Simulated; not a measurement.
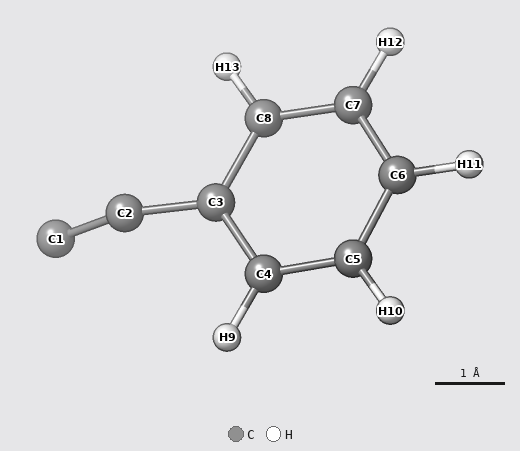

*The starting structure (ball-and-stick view, seen at a tilt; atoms are numbered from 1 in the order of the input).*

Bond lengths as drawn: C–C 1.31 to 1.46 Å and C–H 1.10 Å.

**C₈H₅ (charge +1): geometry relaxation**

The run: geometry relaxation of C₈H₅, charge +1. Method and program: RKS PBE0-D4/def2-TZVP.

Figures and captions count atoms from 1; the log counts them from 0 in places.

### Output
```
The last accepted step is kept in [file] (removed where the run ends without a failure and the disk answers)
Engine: dft, aarch64-unknown-linux-gnu
Functional definition: PBE0
  parameter a = 0.25
  parameter kappa = 0.804
  parameter beta = 0.06672455060314922
  exchange = (1 - a)*pbe_x(kappa = kappa, mu = beta*pi^2/3) + a*exact_x
  correlation = pbe_c(beta = beta)
1660 factors; their error is unknown
mean field evaluation 1: about -8330.9828 eV, gradient 9.3e1 eV
mean field evaluation 2: about -8204.8144 eV, gradient 2.2e2 eV
mean field evaluation 4: about -8349.9822 eV, gradient 4.2e1 eV
mean field evaluation 8: about -8355.8898 eV, gradient 5.3e-1 eV
mean field evaluation 16: about -8355.8738 eV, gradient 1.5e-2 eV
mean field -8355.87377877 eV, -307.0726975553 hartree, gradient 2.4e-5 eV, S^2 0.000000; 0 other end points of the search recorded, 0 dependent functions left out
the calculation of the forces begins
reference -8355.87381211 eV, -307.0726987803 hartree; 26, 26 occupied and 252, 252 virtual orbitals, 1660 factors
relax step   1: F+E_penalty+E_count = -8356.16112688 eV  Δ(F+E_penalty+E_count) = +0.000e0 eV  max|allowed force component| = 7.824e-1 eV/Å  Δτ_max = 0.0000 Å  (42 SCF iters, accepted)
these checks for a lower state are left out or cut short: starts, cluster_reference, orbital_swaps, neighbouring_geometries, increment
1660 factors; their error is unknown
mean field evaluation 32: about -8355.9623 eV, gradient 1.8e-5 eV
mean field -8355.96226830 eV, -307.0759494853 hartree, gradient 1.8e-5 eV, S^2 0.000000; 0 other end points of the search recorded, 0 dependent functions left out
the calculation of the forces begins
reference -8355.96230140 eV, -307.0759507017 hartree; 26, 26 occupied and 252, 252 virtual orbitals, 1660 factors
relax step   2: F+E_penalty+E_count = -8356.25201082 eV  Δ(F+E_penalty+E_count) = -9.088e-2 eV  max|allowed force component| = 4.295e-1 eV/Å  Δτ_max = 0.0369 Å  (43 SCF iters, accepted)
these checks for a lower state are left out or cut short: starts, cluster_reference, orbital_swaps, neighbouring_geometries, increment
1660 factors; their error is unknown
mean field -8355.97100970 eV, -307.0762707260 hartree, gradient 2.5e-5 eV, S^2 0.000000; 0 other end points of the search recorded, 0 dependent functions left out
the calculation of the forces begins
reference -8355.97104273 eV, -307.0762719398 hartree; 26, 26 occupied and 252, 252 virtual orbitals, 1660 factors
relax step   3: F+E_penalty+E_count = -8356.26165124 eV  Δ(F+E_penalty+E_count) = -9.640e-3 eV  max|allowed force component| = 2.199e-1 eV/Å  Δτ_max = 0.0172 Å  (43 SCF iters, accepted)
these checks for a lower state are left out or cut short: starts, cluster_reference, orbital_swaps, neighbouring_geometries, increment
1660 factors; their error is unknown
mean field -8355.99949553 eV, -307.0773175609 hartree, gradient 1.1e-5 eV, S^2 0.000000; 0 other end points of the search recorded, 0 dependent functions left out
the calculation of the forces begins
reference -8355.99952847 eV, -307.0773187714 hartree; 26, 26 occupied and 252, 252 virtual orbitals, 1660 factors
relax step   4: F+E_penalty+E_count = -8356.28901376 eV  Δ(F+E_penalty+E_count) = -2.736e-2 eV  max|allowed force component| = 3.959e-1 eV/Å  Δτ_max = 0.1739 Å  (50 SCF iters, accepted)
these checks for a lower state are left out or cut short: starts, cluster_reference, orbital_swaps, neighbouring_geometries, increment
1660 factors; their error is unknown
mean field -8355.99960042 eV, -307.0773214155 hartree, gradient 1.5e-5 eV, S^2 0.000000; 0 other end points of the search recorded, 0 dependent functions left out
the calculation of the forces begins
reference -8355.99963336 eV, -307.0773226259 hartree; 26, 26 occupied and 252, 252 virtual orbitals, 1660 factors
relax step   5: F+E_penalty+E_count = -8356.28913193 eV  Δ(F+E_penalty+E_count) = -1.182e-4 eV  max|allowed force component| = 3.721e-1 eV/Å  Δτ_max = 0.0040 Å  (41 SCF iters, accepted)
these checks for a lower state are left out or cut short: starts, cluster_reference, orbital_swaps, neighbouring_geometries, increment
1660 factors; their error is unknown
mean field evaluation 64: about -8356.0021 eV, gradient 9.5e-6 eV
mean field -8356.00214351 eV, -307.0774148722 hartree, gradient 9.5e-6 eV, S^2 0.000000; 0 other end points of the search recorded, 0 dependent functions left out
the calculation of the forces begins
reference -8356.00217649 eV, -307.0774160844 hartree; 26, 26 occupied and 252, 252 virtual orbitals, 1660 factors
relax step   6: F+E_penalty+E_count = -8356.29139157 eV  Δ(F+E_penalty+E_count) = -2.260e-3 eV  max|allowed force component| = 1.173e-1 eV/Å  Δτ_max = 0.0521 Å  (49 SCF iters, accepted)
these checks for a lower state are left out or cut short: starts, cluster_reference, orbital_swaps, neighbouring_geometries, increment
1660 factors; their error is unknown
mean field -8356.00246804 eV, -307.0774267985 hartree, gradient 1.8e-5 eV, S^2 0.000000; 0 other end points of the search recorded, 0 dependent functions left out
the calculation of the forces begins
reference -8356.00250103 eV, -307.0774280108 hartree; 26, 26 occupied and 252, 252 virtual orbitals, 1660 factors
relax step   7: F+E_penalty+E_count = -8356.29178994 eV  Δ(F+E_penalty+E_count) = -3.984e-4 eV  max|allowed force component| = 7.378e-3 eV/Å  Δτ_max = 0.0184 Å  (44 SCF iters, accepted)
these checks for a lower state are left out or cut short: starts, cluster_reference, orbital_swaps, neighbouring_geometries, increment
1660 factors; their error is unknown
mean field -8356.00247861 eV, -307.0774271872 hartree, gradient 2.7e-5 eV, S^2 0.000000; 0 other end points of the search recorded, 0 dependent functions left out
the calculation of the forces begins
reference -8356.00251160 eV, -307.0774283995 hartree; 26, 26 occupied and 252, 252 virtual orbitals, 1660 factors
relax step   8: F+E_penalty+E_count = -8356.29180340 eV  Δ(F+E_penalty+E_count) = -1.347e-5 eV  max|allowed force component| = 1.532e-2 eV/Å  Δτ_max = 0.0069 Å  (42 SCF iters, accepted)
these checks for a lower state are left out or cut short: starts, cluster_reference, orbital_swaps, neighbouring_geometries, increment
1660 factors; their error is unknown
mean field -8356.00248491 eV, -307.0774274186 hartree, gradient 1.5e-5 eV, S^2 0.000000; 0 other end points of the search recorded, 0 dependent functions left out
the calculation of the forces begins
reference -8356.00251790 eV, -307.0774286308 hartree; 26, 26 occupied and 252, 252 virtual orbitals, 1660 factors
relax step   9: F+E_penalty+E_count = -8356.29181031 eV  Δ(F+E_penalty+E_count) = -6.910e-6 eV  max|allowed force component| = 8.871e-4 eV/Å  Δτ_max = 0.0029 Å  (41 SCF iters, accepted)
1660 factors; their error is unknown
mean field evaluation 96: about -8352.1919 eV, gradient 3.5e1 eV
```

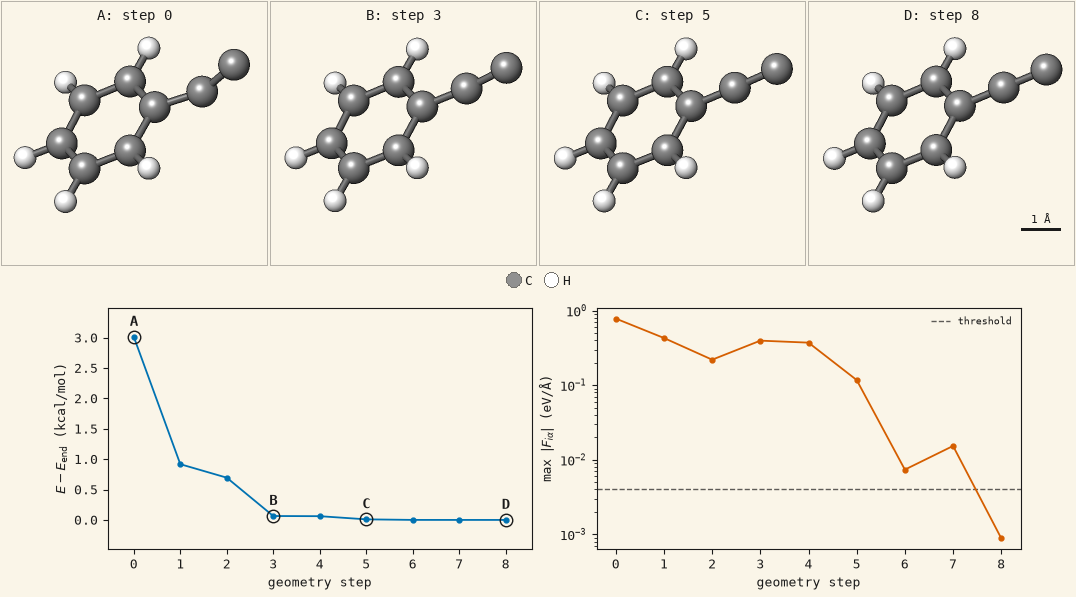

*Frames of the relaxation (ball-and-stick view, seen at an oblique angle) above the curves, on which the letters mark them (the first geometry is step 0 here and step 1 in the log).*

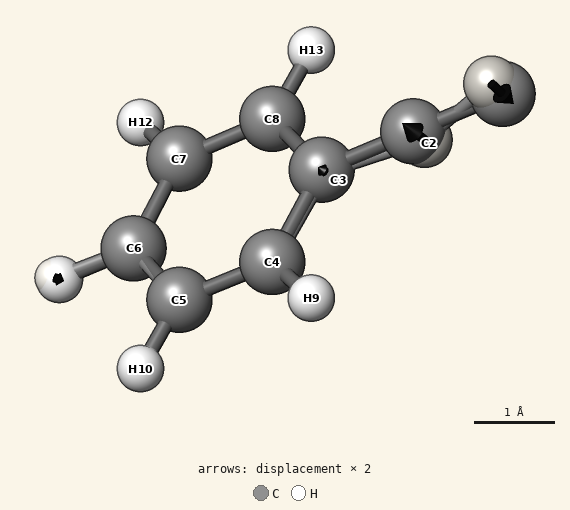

*Start (faint) and end (solid) with the displacements as black arrows, magnified 2 times (ball-and-stick view, seen at an oblique angle). The two geometries are laid on each other by the best rigid fit.*

Over 8 geometry steps the energy falls by 3.01 kcal/mol. Largest force component: 0.78 eV/Å at the start, 0.00089 eV/Å at the end. The largest move after the best rigid fit is that of C1, 0.23 Å. By element the largest moves are C 0.23 Å, H 0.07 Å. Among the contacts that change: C2–C3 1.374 → 1.342 Å, C4–C5 1.381 → 1.360 Å, C4–H9 1.100 → 1.084 Å, C6–H11 1.103 → 1.086 Å. Among the angles that change: C1–C2–C3 154.6° → 180.0°. (Atoms are counted from 1 in the order of the input.)

```
mean field -8356.00248491 eV, -307.0774274186 hartree, gradient 1.5e-5 eV, S^2 0.000000; 1 other end points of the search recorded, 0 dependent functions left out
the calculation of the forces begins
reference -8356.00251790 eV, -307.0774286308 hartree; 26, 26 occupied and 252, 252 virtual orbitals, 1660 factors
Total energy: -8356.29184330 eV, -307.0880611432 hartree
Atom 0 at     3.201769     0.412564     0.503038 Å, force     0.000142    -0.000015     0.000221 eV/Å
Atom 1 at     1.918174     0.247076     0.301790 Å, force     0.000013    -0.000065     0.000128 eV/Å
Atom 2 at     0.603366     0.077717     0.094689 Å, force    -0.000041    -0.000083     0.000471 eV/Å
Atom 3 at    -0.293270     1.214495     0.164681 Å, force    -0.000125     0.000512    -0.000055 eV/Å
Atom 4 at    -1.623472     1.026755    -0.048839 Å, force     0.000275     0.000146     0.000095 eV/Å
Atom 5 at    -2.097015    -0.269770    -0.332775 Å, force    -0.000450     0.000102    -0.000887 eV/Å
Atom 6 at    -1.254686    -1.396993    -0.408221 Å, force     0.000206    -0.000171     0.000033 eV/Å
Atom 7 at     0.080465    -1.241804    -0.199527 Å, force     0.000186    -0.000455    -0.000178 eV/Å
Atom 8 at     0.128911     2.187394     0.386975 Å, force    -0.000139    -0.000108    -0.000492 eV/Å
Atom 9 at    -2.319258     1.855268    -0.003933 Å, force     0.000035    -0.000283     0.000382 eV/Å
Atom 10 at    -3.161251    -0.406690    -0.501475 Å, force     0.000142     0.000002     0.000273 eV/Å
Atom 11 at    -1.676481    -2.369271    -0.630328 Å, force    -0.000024     0.000125     0.000443 eV/Å
Atom 12 at     0.776808    -2.070829    -0.244415 Å, force    -0.000219     0.000292    -0.000435 eV/Å
Dipole moment:    -0.900786    -0.116039    -0.141802 e Å
```

### Trajectory as extended XYZ (Å, eV, eV/Å), 9 frames, from step=1 to step=9
```
13
Properties=species:S:1:pos:R:3:forces:R:3 step=1 energy=-8356.16113
C     3.2051    0.4470    0.2740   -0.6113  -0.1311   0.2574
C     1.9332    0.2186    0.5092   -0.7133   0.0073  -0.7824
C     0.6129    0.0697    0.1588    0.6724   0.0558   0.3139
C    -0.2843    1.2233    0.1866   -0.4455  -0.0859  -0.0086
C    -1.6317    1.0364   -0.0511    0.3493  -0.0227   0.0059
C    -2.1157   -0.2695   -0.3540    0.2768   0.0355   0.0441
C    -1.2598   -1.4075   -0.4134    0.3275   0.1205   0.0272
C     0.0926   -1.2534   -0.1806   -0.4514  -0.0490  -0.0031
H     0.1391    2.2134    0.4132   -0.2125  -0.5330  -0.1094
H    -2.3316    1.8845   -0.0187    0.3784  -0.4588  -0.0291
H    -3.1906   -0.4021   -0.5628    0.5657   0.0672   0.1281
H    -1.6803   -2.3954   -0.6533    0.2267   0.5376   0.1186
H     0.7952   -2.0991   -0.2263   -0.3629   0.4565   0.0374
13
Properties=species:S:1:pos:R:3:forces:R:3 step=2 energy=-8356.25201
C     3.1719    0.4442    0.2583   -0.0926  -0.0376   0.1589
C     1.9066    0.2181    0.4851   -0.2478   0.0259  -0.4295
C     0.6020    0.0685    0.1557    0.2131  -0.0160   0.3269
C    -0.2898    1.2129    0.1969   -0.1311  -0.0229  -0.0841
C    -1.6196    1.0303   -0.0536    0.0804   0.0020   0.0098
C    -2.0947   -0.2661   -0.3555    0.0807   0.0093   0.0201
C    -1.2501   -1.3977   -0.4137    0.0778   0.0187   0.0123
C     0.0848   -1.2485   -0.1680   -0.1358   0.0065  -0.0798
H     0.1297    2.1899    0.4267   -0.0439  -0.1479  -0.0202
H    -2.3119    1.8683   -0.0290    0.0894  -0.1315   0.0030
H    -3.1582   -0.3981   -0.5566    0.1484   0.0200   0.0176
H    -1.6667   -2.3720   -0.6577    0.0472   0.1453   0.0441
H     0.7800   -2.0842   -0.2070   -0.0859   0.1281   0.0208
13
Properties=species:S:1:pos:R:3:forces:R:3 step=3 energy=-8356.26165
C     3.1614    0.4435    0.2525    0.0649  -0.0083   0.1226
C     1.8974    0.2184    0.4741    0.0089   0.0339  -0.2199
C     0.5957    0.0652    0.1714    0.0125   0.0074  -0.0369
C    -0.2911    1.2092    0.1933   -0.0193  -0.0211   0.1154
C    -1.6153    1.0276   -0.0552   -0.0133   0.0153  -0.0072
C    -2.0869   -0.2649   -0.3552   -0.0044   0.0030  -0.0248
C    -1.2469   -1.3936   -0.4142   -0.0086  -0.0159  -0.0117
C     0.0823   -1.2445   -0.1705   -0.0197  -0.0191   0.1157
H     0.1277    2.1796    0.4283    0.0213   0.0280  -0.0027
H    -2.3068    1.8593   -0.0260   -0.0218   0.0237  -0.0225
H    -3.1443   -0.3951   -0.5621   -0.0341  -0.0068   0.0108
H    -1.6643   -2.3631   -0.6521   -0.0149  -0.0216  -0.0292
H     0.7751   -2.0757   -0.2026    0.0285  -0.0185  -0.0096
13
Properties=species:S:1:pos:R:3:forces:R:3 step=4 energy=-8356.28901
C     3.2019    0.4248    0.4206    0.3141   0.0419   0.0393
C     1.9133    0.2399    0.3450   -0.3959  -0.0504  -0.0648
C     0.5988    0.0732    0.1202    0.1646   0.0207   0.0263
C    -0.2937    1.2122    0.1795   -0.0616  -0.0021  -0.0015
C    -1.6218    1.0270   -0.0507   -0.0077   0.0050   0.0024
C    -2.0955   -0.2680   -0.3429    0.0325   0.0043   0.0043
C    -1.2531   -1.3962   -0.4099   -0.0058  -0.0076   0.0005
C     0.0800   -1.2440   -0.1847   -0.0594  -0.0152  -0.0035
H     0.1266    2.1844    0.4074    0.0096   0.0002  -0.0006
H    -2.3160    1.8570   -0.0132   -0.0036   0.0034  -0.0010
H    -3.1578   -0.4025   -0.5261    0.0067   0.0009   0.0010
H    -1.6733   -2.3673   -0.6396   -0.0025  -0.0039  -0.0021
H     0.7746   -2.0746   -0.2241    0.0091   0.0028  -0.0002
13
Properties=species:S:1:pos:R:3:forces:R:3 step=5 energy=-8356.28913
C     3.2010    0.4241    0.4242    0.3018   0.0401   0.0392
C     1.9125    0.2401    0.3425   -0.3721  -0.0474  -0.0620
C     0.5980    0.0733    0.1191    0.1438   0.0194   0.0229
C    -0.2940    1.2134    0.1792   -0.0238  -0.0258  -0.0004
C    -1.6216    1.0283   -0.0503   -0.0446  -0.0317  -0.0095
C    -2.0942   -0.2679   -0.3424    0.0539   0.0080   0.0083
C    -1.2526   -1.3974   -0.4100   -0.0527   0.0182  -0.0022
C     0.0801   -1.2451   -0.1853   -0.0303   0.0156   0.0057
H     0.1301    2.1838    0.4072   -0.0042   0.0121  -0.0006
H    -2.3196    1.8554   -0.0137    0.0151   0.0122   0.0033
H    -3.1563   -0.4024   -0.5251   -0.0048  -0.0009  -0.0010
H    -1.6772   -2.3667   -0.6397    0.0185  -0.0077   0.0004
H     0.7778   -2.0728   -0.2240   -0.0006  -0.0122  -0.0042
13
Properties=species:S:1:pos:R:3:forces:R:3 step=6 energy=-8356.29139
C     3.2064    0.4173    0.4757   -0.0363  -0.0057   0.0014
C     1.9180    0.2459    0.3095    0.0660   0.0096   0.0043
C     0.6039    0.0765    0.1043   -0.1173  -0.0201  -0.0222
C    -0.2953    1.2143    0.1719    0.0872  -0.0390   0.0045
C    -1.6236    1.0268   -0.0490   -0.0121  -0.0013   0.0008
C    -2.0958   -0.2689   -0.3372   -0.0197  -0.0034  -0.0059
C    -1.2548   -1.3970   -0.4084   -0.0126  -0.0020   0.0006
C     0.0788   -1.2443   -0.1927    0.0741   0.0644   0.0203
H     0.1255    2.1876    0.3967    0.0003  -0.0111  -0.0022
H    -2.3184    1.8559   -0.0069   -0.0117   0.0029  -0.0016
H    -3.1589   -0.4045   -0.5136   -0.0041  -0.0007   0.0017
H    -1.6756   -2.3688   -0.6333   -0.0108  -0.0055  -0.0029
H     0.7740   -2.0748   -0.2353   -0.0030   0.0118   0.0012
13
Properties=species:S:1:pos:R:3:forces:R:3 step=7 energy=-8356.29179
C     3.2031    0.4141    0.4935    0.0011   0.0000   0.0021
C     1.9181    0.2468    0.3035    0.0018  -0.0001  -0.0005
C     0.6031    0.0772    0.0979   -0.0074   0.0005  -0.0014
C    -0.2936    1.2140    0.1674    0.0014  -0.0015  -0.0005
C    -1.6234    1.0267   -0.0488   -0.0016  -0.0005  -0.0002
C    -2.0968   -0.2695   -0.3345   -0.0012   0.0007  -0.0007
C    -1.2547   -1.3970   -0.4081   -0.0023   0.0002  -0.0002
C     0.0801   -1.2422   -0.1968    0.0015   0.0015   0.0000
H     0.1282    2.1868    0.3907    0.0011   0.0006  -0.0004
H    -2.3191    1.8554   -0.0049    0.0006  -0.0005   0.0004
H    -3.1607   -0.4058   -0.5063    0.0031  -0.0002   0.0015
H    -1.6763   -2.3691   -0.6313    0.0002   0.0002   0.0004
H     0.7761   -2.0715   -0.2407    0.0017  -0.0010  -0.0006
13
Properties=species:S:1:pos:R:3:forces:R:3 step=8 energy=-8356.29180
C     3.2023    0.4129    0.5002   -0.0153  -0.0020  -0.0019
C     1.9181    0.2471    0.3014    0.0140   0.0017   0.0029
C     0.6030    0.0775    0.0956    0.0077   0.0015   0.0012
C    -0.2934    1.2144    0.1657   -0.0043  -0.0003  -0.0019
C    -1.6235    1.0268   -0.0488    0.0005  -0.0005   0.0003
C    -2.0969   -0.2696   -0.3337   -0.0010  -0.0006   0.0017
C    -1.2547   -1.3970   -0.4082    0.0006   0.0003   0.0004
C     0.0804   -1.2420   -0.1985   -0.0051  -0.0008  -0.0021
H     0.1288    2.1872    0.3885    0.0002   0.0002  -0.0001
H    -2.3193    1.8554   -0.0040    0.0007  -0.0012  -0.0004
H    -3.1610   -0.4064   -0.5033    0.0014   0.0005   0.0000
H    -1.6764   -2.3693   -0.6304    0.0002   0.0014   0.0000
H     0.7767   -2.0710   -0.2429    0.0005  -0.0002  -0.0001
13
Properties=species:S:1:pos:R:3:forces:R:3 step=9 energy=-8356.29181
C     3.2018    0.4126    0.5030    0.0001   0.0000   0.0002
C     1.9182    0.2471    0.3018    0.0000  -0.0001   0.0001
C     0.6034    0.0777    0.0947    0.0000  -0.0001   0.0005
C    -0.2933    1.2145    0.1647   -0.0001   0.0005  -0.0001
C    -1.6235    1.0268   -0.0488    0.0003   0.0001   0.0001
C    -2.0970   -0.2698   -0.3328   -0.0004   0.0001  -0.0009
C    -1.2547   -1.3970   -0.4082    0.0002  -0.0002   0.0000
C     0.0805   -1.2418   -0.1995    0.0002  -0.0005  -0.0002
H     0.1289    2.1874    0.3870   -0.0001  -0.0001  -0.0005
H    -2.3193    1.8553   -0.0039    0.0000  -0.0003   0.0004
H    -3.1613   -0.4067   -0.5015    0.0001   0.0000   0.0003
H    -1.6765   -2.3693   -0.6303    0.0000   0.0001   0.0004
H     0.7768   -2.0708   -0.2444   -0.0002   0.0003  -0.0004
```

This output came from the following input.

### Input
```yaml
crystal:
  periodic: [false, false, false]
  atoms:
    - { symbol: C, position_ang: [3.20514301, 0.4469591, 0.27404179] }
    - { symbol: C, position_ang: [1.93319975, 0.2186293, 0.50917251] }
    - { symbol: C, position_ang: [0.61288359, 0.06967181, 0.15882408] }
    - { symbol: C, position_ang: [-0.28432138, 1.22331399, 0.1866102] }
    - { symbol: C, position_ang: [-1.63165908, 1.0363581, -0.05106448] }
    - { symbol: C, position_ang: [-2.11573841, -0.26947542, -0.35395636] }
    - { symbol: C, position_ang: [-1.25979014, -1.40749759, -0.4134186] }
    - { symbol: C, position_ang: [0.09255852, -1.25344844, -0.18064189] }
    - { symbol: H, position_ang: [0.13904976, 2.21343444, 0.41318659] }
    - { symbol: H, position_ang: [-2.33156139, 1.88450729, -0.01873641] }
    - { symbol: H, position_ang: [-3.19059627, -0.40208668, -0.56277026] }
    - { symbol: H, position_ang: [-1.68032607, -2.39535939, -0.65330311] }
    - { symbol: H, position_ang: [0.7952181, -2.09909653, -0.22628406] }
total_charge: 1
basis:
  gaussian: { orbitals: def2-TZVP }
hamiltonian:
  xc: pbe0
  dispersion: d4
relax:
  f_tol: 0.004
  max_steps: 150
```

Launch command:
```bash
dft run input.yaml --threads 4 --pin off --max-ram 10240MiB --backend cpu --events-out ev --progress --plain --runs-dir out
```

### Results in brief

```csv
quantity,value
outcome,converged
total energy,−8356.2918 eV
mean-field energy,−8356.0025 eV
SCF solution under orbital rotations,stable
largest force (length of the vector) at the end,0.001 eV/Å
hardware,"4 threads of Arm Neoverse N1, 54 GiB of memory available, shared host"
wall time,1.8 min (CPU time 7 min)
peak memory,0.99 GiB
```
